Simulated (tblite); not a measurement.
**CH9BOSi2: saddle-point search**

System: CH9BOSi2.
Method: GFN2-xTB saddle search (eigenvector following) and harmonic vibrations, gas phase (tblite 0.8.0).

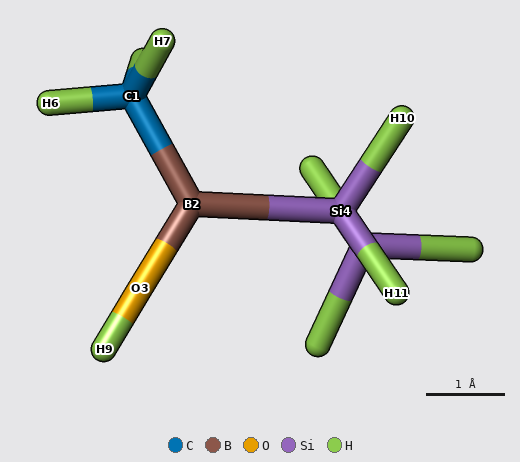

Figure 1. The structure as given in the input (stick view, seen at a tilt; atoms are numbered from 1 in the order of the input).

Summary:

- outcome: converged
- total energy: −421.0701 eV
- point group: C1
- hardware: 1 CPU thread, shared host
- wall time: 5.9 s
- peak memory: 0.19 GiB

Input:
```
{"job": {"xc": "GFN2-xTB", "basis": "xTB", "kind": "saddle"}, "charge": 0, "multiplicity": 1}
C     -1.792651     0.319529     1.227027
B     -1.165324     0.029336    -0.220936
O     -1.682964     0.601753    -1.277262
Si     0.465373    -1.096876    -0.390204
Si     2.370158     0.219516    -0.281218
H     -2.623258     1.021767     1.198797
H     -2.149240    -0.598348     1.691074
H     -1.034752     0.726648     1.894973
H     -2.010095     1.051628    -2.033052
H      0.603499    -2.170639     0.613450
H      0.528385    -1.846177    -1.663310
H      3.652499    -0.484131    -0.350123
H      2.421719     1.012445     0.954213
H      2.416651     1.213548    -1.363428
```

The first line tells a small driver script what to run in tblite; the rest is the geometry in Å.

Command:
```bash
OMP_NUM_THREADS=1 python <driver script> task.json out
```

The program's output:
```
step      E/eV     max force
  0    -421.06420   0.0613
  1    -421.06552   0.2997
  2    -421.06551   0.1027
  3    -421.06645   0.1309
  4    -421.06723   0.0479
  5    -421.06687   0.3526
  6    -421.06759   0.0239
  7    -421.06782   0.0870
  8    -421.06772   0.0241
  9    -421.06784   0.0310
 10    -421.06795   0.0376
 11    -421.06806   0.0331
 12    -421.06818   0.0388
 13    -421.06830   0.0413
 14    -421.06841   0.0364
 15    -421.06853   0.0510
 16    -421.06867   0.0560
 17    -421.06879   0.0695
 18    -421.06890   0.0212
 19    -421.06879   0.1995
 20    -421.06899   0.0099
 21    -421.06915   0.0338
 22    -421.06905   0.0068
 23    -421.06917   0.0159
 24    -421.06925   0.0302
 25    -421.06934   0.0192
 26    -421.06950   0.0329
 27    -421.06964   0.0580
 28    -421.06979   0.0721
 29    -421.06991   0.0332
 30    -421.06992   0.1241
 31    -421.06998   0.0244
 32    -421.07005   0.0288
 33    -421.07009   0.0259
 34    -421.07012   0.0062
 35    -421.07010   0.0554
 36    -421.07014   0.0050
 37    -421.07014   0.0014
lowest wavenumbers (cm-1): -901.3 24.5 32.5 64.0 71.4 170.8
```

Trajectory as extended XYZ (Å, eV, eV/Å), 12 frames, from step=0 to step=37:
```
14
Properties=species:S:1:pos:R:3:forces:R:3 step=0 energy=-421.06420
C    -1.7927    0.3195    1.2270   -0.0110   0.0060   0.0020
B    -1.1653    0.0293   -0.2209    0.0030   0.0000  -0.0070
O    -1.6830    0.6018   -1.2773    0.0450  -0.0240  -0.0340
Si    0.4654   -1.0969   -0.3902    0.0100   0.0050  -0.0080
Si    2.3702    0.2195   -0.2812    0.0030   0.0010   0.0010
H    -2.6233    1.0218    1.1988   -0.0150   0.0030   0.0230
H    -2.1492   -0.5983    1.6911   -0.0010   0.0020   0.0030
H    -1.0348    0.7266    1.8950   -0.0080  -0.0010   0.0050
H    -2.0101    1.0516   -2.0331   -0.0310   0.0030   0.0190
H     0.6035   -2.1706    0.6135   -0.0060   0.0150  -0.0020
H     0.5284   -1.8462   -1.6633    0.0000   0.0000  -0.0050
H     3.6525   -0.4841   -0.3501   -0.0040  -0.0040   0.0010
H     2.4217    1.0124    0.9542    0.0100  -0.0030   0.0010
H     2.4167    1.2135   -1.3634    0.0070  -0.0040   0.0010
14
Properties=species:S:1:pos:R:3:forces:R:3 step=3 energy=-421.06645
C    -1.8050    0.3195    1.2278   -0.0130   0.0030   0.0230
B    -1.1710    0.0446   -0.2220    0.0030  -0.0050   0.0140
O    -1.6865    0.6264   -1.2735   -0.0420   0.0510  -0.1130
Si    0.4681   -1.0697   -0.3950    0.0020   0.0030  -0.0010
Si    2.3941    0.2131   -0.2772    0.0040  -0.0010   0.0000
H    -2.6770    0.9719    1.2016    0.0270  -0.0220   0.0070
H    -2.1009   -0.6124    1.7090    0.0080   0.0340  -0.0140
H    -1.0656    0.7811    1.8826   -0.0290  -0.0150  -0.0140
H    -2.0637    1.0081   -2.0459    0.0330  -0.0510   0.0980
H     0.5919   -2.1483    0.6052   -0.0010   0.0040  -0.0010
H     0.5251   -1.8168   -1.6706    0.0000   0.0030  -0.0010
H     3.6578   -0.5234   -0.3512   -0.0030  -0.0010   0.0000
H     2.4677    0.9953    0.9636    0.0050  -0.0010   0.0000
H     2.4649    1.2106   -1.3544    0.0040  -0.0020   0.0010
14
Properties=species:S:1:pos:R:3:forces:R:3 step=6 energy=-421.06759
C    -1.8080    0.3201    1.2301    0.0010   0.0000  -0.0100
B    -1.1754    0.0521   -0.2216   -0.0040   0.0040  -0.0050
O    -1.7013    0.6300   -1.2714   -0.0020   0.0090  -0.0130
Si    0.4715   -1.0501   -0.4004    0.0010   0.0030  -0.0010
Si    2.4095    0.2136   -0.2750    0.0050  -0.0020  -0.0050
H    -2.6744    0.9780    1.2092   -0.0090   0.0060  -0.0020
H    -2.1129   -0.6137    1.6986   -0.0030  -0.0120   0.0040
H    -1.0694    0.7672    1.8933    0.0100   0.0050   0.0070
H    -2.1098    0.9687   -2.0457    0.0040  -0.0140   0.0190
H     0.5909   -2.1354    0.5933    0.0000   0.0010  -0.0010
H     0.5258   -1.7905   -1.6803    0.0000   0.0020   0.0000
H     3.6617   -0.5449   -0.3266   -0.0060   0.0030   0.0000
H     2.4826    1.0071    0.9586    0.0020   0.0000   0.0010
H     2.5093    1.1978   -1.3621    0.0010  -0.0040   0.0040
14
Properties=species:S:1:pos:R:3:forces:R:3 step=10 energy=-421.06795
C    -1.8056    0.3246    1.2287    0.0000   0.0000  -0.0030
B    -1.1748    0.0538   -0.2230    0.0000   0.0000   0.0010
O    -1.6948    0.6395   -1.2723   -0.0150   0.0150  -0.0310
Si    0.4719   -1.0481   -0.4021    0.0000   0.0020   0.0000
Si    2.4106    0.2136   -0.2714    0.0030   0.0000  -0.0010
H    -2.6700    0.9855    1.2081   -0.0030   0.0020  -0.0010
H    -2.1136   -0.6089    1.6966   -0.0010  -0.0040   0.0010
H    -1.0654    0.7688    1.8925    0.0030   0.0010   0.0030
H    -2.1305    0.9374   -2.0491    0.0130  -0.0170   0.0300
H     0.5886   -2.1359    0.5893    0.0000   0.0010  -0.0010
H     0.5266   -1.7863   -1.6833    0.0000   0.0010   0.0000
H     3.6613   -0.5460   -0.3351   -0.0020   0.0000   0.0000
H     2.4889    0.9941    0.9702    0.0020  -0.0010   0.0000
H     2.5069    1.2078   -1.3491    0.0020  -0.0020   0.0020
14
Properties=species:S:1:pos:R:3:forces:R:3 step=13 energy=-421.06830
C    -1.7997    0.3304    1.2282    0.0000   0.0000  -0.0010
B    -1.1761    0.0553   -0.2254    0.0010  -0.0010   0.0030
O    -1.6976    0.6435   -1.2741   -0.0180   0.0150  -0.0340
Si    0.4718   -1.0437   -0.4087    0.0000   0.0010   0.0000
Si    2.4124    0.2135   -0.2650    0.0010   0.0000  -0.0010
H    -2.6621    0.9941    1.2103   -0.0010   0.0010   0.0000
H    -2.1094   -0.6022    1.6973   -0.0010  -0.0010   0.0000
H    -1.0559    0.7720    1.8896    0.0000   0.0000   0.0010
H    -2.1610    0.9009   -2.0495    0.0160  -0.0150   0.0320
H     0.5849   -2.1384    0.5756    0.0000   0.0010  -0.0010
H     0.5278   -1.7740   -1.6945    0.0000   0.0010   0.0000
H     3.6605   -0.5507   -0.3253   -0.0010   0.0000   0.0000
H     2.4872    0.9885    0.9802    0.0010  -0.0010   0.0000
H     2.5171    1.2109   -1.3387    0.0010  -0.0010   0.0010
14
Properties=species:S:1:pos:R:3:forces:R:3 step=16 energy=-421.06867
C    -1.7938    0.3394    1.2262    0.0000   0.0000  -0.0010
B    -1.1780    0.0574   -0.2288    0.0020  -0.0020   0.0040
O    -1.7031    0.6456   -1.2783   -0.0270   0.0170  -0.0460
Si    0.4724   -1.0364   -0.4156    0.0000   0.0000   0.0000
Si    2.4165    0.2133   -0.2565    0.0010   0.0010   0.0000
H    -2.6526    1.0078    1.2105    0.0000   0.0000   0.0000
H    -2.1076   -0.5915    1.6964    0.0000   0.0000   0.0000
H    -1.0458    0.7766    1.8859    0.0000   0.0000   0.0000
H    -2.2009    0.8477   -2.0493    0.0250  -0.0150   0.0430
H     0.5807   -2.1386    0.5611    0.0000   0.0000   0.0000
H     0.5302   -1.7581   -1.7063    0.0000   0.0010   0.0000
H     3.6601   -0.5576   -0.3262    0.0000   0.0000   0.0000
H     2.4953    0.9714    0.9988    0.0000  -0.0010  -0.0010
H     2.5266    1.2231   -1.3178    0.0000  -0.0010   0.0010
14
Properties=species:S:1:pos:R:3:forces:R:3 step=20 energy=-421.06899
C    -1.7908    0.3489    1.2222   -0.0010  -0.0010   0.0040
B    -1.1776    0.0586   -0.2316    0.0010  -0.0010   0.0010
O    -1.7017    0.6474   -1.2846   -0.0010   0.0070  -0.0070
Si    0.4740   -1.0324   -0.4163    0.0000   0.0000   0.0000
Si    2.4192    0.2150   -0.2511    0.0040   0.0020   0.0010
H    -2.6350    1.0357    1.2065    0.0030  -0.0030   0.0010
H    -2.1274   -0.5782    1.6848    0.0020   0.0040  -0.0020
H    -1.0366    0.7649    1.8886   -0.0040  -0.0010  -0.0020
H    -2.2282    0.7937   -2.0484    0.0010  -0.0050   0.0050
H     0.5794   -2.1355    0.5598    0.0000   0.0000   0.0000
H     0.5334   -1.7533   -1.7073    0.0000   0.0000   0.0000
H     3.6607   -0.5560   -0.3551   -0.0040   0.0030   0.0000
H     2.5140    0.9415    1.0218    0.0000  -0.0020  -0.0040
H     2.5166    1.2497   -1.2893    0.0000  -0.0030   0.0030
14
Properties=species:S:1:pos:R:3:forces:R:3 step=23 energy=-421.06917
C    -1.7904    0.3489    1.2212   -0.0010   0.0000   0.0010
B    -1.1760    0.0607   -0.2318    0.0010   0.0000   0.0010
O    -1.6913    0.6626   -1.2847   -0.0060   0.0070  -0.0130
Si    0.4733   -1.0328   -0.4172    0.0000   0.0000   0.0000
Si    2.4182    0.2150   -0.2510    0.0020   0.0010   0.0000
H    -2.6362    1.0338    1.2058    0.0010  -0.0010   0.0000
H    -2.1243   -0.5790    1.6840    0.0010   0.0010  -0.0010
H    -1.0373    0.7667    1.8876   -0.0020  -0.0010  -0.0010
H    -2.2326    0.7796   -2.0436    0.0060  -0.0060   0.0130
H     0.5772   -2.1361    0.5587    0.0000   0.0000   0.0000
H     0.5322   -1.7537   -1.7081    0.0000   0.0000   0.0000
H     3.6595   -0.5561   -0.3546   -0.0020   0.0010   0.0000
H     2.5119    0.9405    1.0223    0.0000  -0.0010  -0.0010
H     2.5156    1.2498   -1.2888    0.0000  -0.0010   0.0010
14
Properties=species:S:1:pos:R:3:forces:R:3 step=26 energy=-421.06950
C    -1.7929    0.3476    1.2197   -0.0010   0.0000   0.0000
B    -1.1729    0.0662   -0.2310    0.0010   0.0010   0.0020
O    -1.6717    0.6918   -1.2838   -0.0170   0.0070  -0.0260
Si    0.4724   -1.0313   -0.4176    0.0000   0.0000   0.0000
Si    2.4187    0.2147   -0.2524    0.0010   0.0010   0.0000
H    -2.6458    1.0236    1.2035    0.0010  -0.0010   0.0000
H    -2.1163   -0.5837    1.6832    0.0000   0.0010  -0.0010
H    -1.0448    0.7740    1.8865   -0.0010  -0.0010   0.0000
H    -2.2368    0.7564   -2.0327    0.0170  -0.0080   0.0270
H     0.5733   -2.1349    0.5583    0.0000   0.0000   0.0000
H     0.5286   -1.7526   -1.7084    0.0000   0.0000   0.0000
H     3.6578   -0.5601   -0.3547   -0.0010   0.0000   0.0000
H     2.5125    0.9402    1.0208    0.0000  -0.0010   0.0000
H     2.5178    1.2478   -1.2913    0.0000   0.0000   0.0010
14
Properties=species:S:1:pos:R:3:forces:R:3 step=30 energy=-421.06992
C    -1.7975    0.3487    1.2166   -0.0010  -0.0010   0.0040
B    -1.1671    0.0744   -0.2288    0.0060  -0.0020   0.0080
O    -1.6492    0.7232   -1.2854   -0.0760   0.0050  -0.0980
Si    0.4744   -1.0254   -0.4153   -0.0010  -0.0010   0.0000
Si    2.4225    0.2190   -0.2562    0.0000   0.0000   0.0000
H    -2.6316    1.0479    1.2015    0.0030  -0.0030   0.0010
H    -2.1531   -0.5826    1.6569    0.0010   0.0050  -0.0020
H    -1.0483    0.7403    1.9032   -0.0040  -0.0020  -0.0030
H    -2.2484    0.7005   -2.0133    0.0720  -0.0010   0.0900
H     0.5728   -2.1266    0.5638    0.0000   0.0000   0.0000
H     0.5259   -1.7505   -1.7040    0.0000   0.0000   0.0000
H     3.6575   -0.5611   -0.3689    0.0000   0.0000   0.0000
H     2.5246    0.9365    1.0208    0.0000   0.0000   0.0000
H     2.5175    1.2556   -1.2912    0.0000   0.0000   0.0000
14
Properties=species:S:1:pos:R:3:forces:R:3 step=33 energy=-421.07009
C    -1.7978    0.3499    1.2158    0.0000   0.0000   0.0020
B    -1.1666    0.0758   -0.2290    0.0010  -0.0010   0.0020
O    -1.6491    0.7246   -1.2869   -0.0150   0.0020  -0.0210
Si    0.4747   -1.0239   -0.4153    0.0000   0.0000   0.0000
Si    2.4237    0.2194   -0.2559    0.0000   0.0000   0.0000
H    -2.6295    1.0519    1.2009    0.0020  -0.0010   0.0000
H    -2.1574   -0.5811    1.6533    0.0010   0.0030  -0.0010
H    -1.0484    0.7370    1.9047   -0.0020  -0.0010  -0.0020
H    -2.2511    0.6904   -2.0098    0.0150  -0.0010   0.0190
H     0.5722   -2.1247    0.5642    0.0000   0.0000   0.0000
H     0.5260   -1.7494   -1.7038    0.0000   0.0000   0.0000
H     3.6576   -0.5616   -0.3733    0.0000   0.0000   0.0000
H     2.5284    0.9327    1.0232    0.0000   0.0000   0.0000
H     2.5174    1.2590   -1.2880    0.0000   0.0000   0.0000
14
Properties=species:S:1:pos:R:3:forces:R:3 step=37 energy=-421.07014
C    -1.7939    0.3545    1.2143    0.0000   0.0000   0.0000
B    -1.1661    0.0767   -0.2307    0.0000   0.0000   0.0000
O    -1.6518    0.7240   -1.2908   -0.0010   0.0000  -0.0010
Si    0.4749   -1.0223   -0.4188    0.0000   0.0000   0.0000
Si    2.4237    0.2204   -0.2526    0.0000   0.0000   0.0000
H    -2.6179    1.0654    1.2012    0.0000   0.0000   0.0000
H    -2.1642   -0.5741    1.6482    0.0000   0.0000   0.0000
H    -1.0410    0.7305    1.9053    0.0000   0.0000   0.0000
H    -2.2639    0.6643   -2.0033    0.0010   0.0000   0.0010
H     0.5705   -2.1257    0.5581    0.0000   0.0000   0.0000
H     0.5271   -1.7445   -1.7090    0.0000   0.0000   0.0000
H     3.6571   -0.5609   -0.3733    0.0000   0.0000   0.0000
H     2.5276    0.9265    1.0306    0.0000   0.0000   0.0000
H     2.5180    1.2652   -1.2792    0.0000   0.0000   0.0000
```

Hardware used: one thread of Arm Neoverse V1. The machine was shared with other jobs.
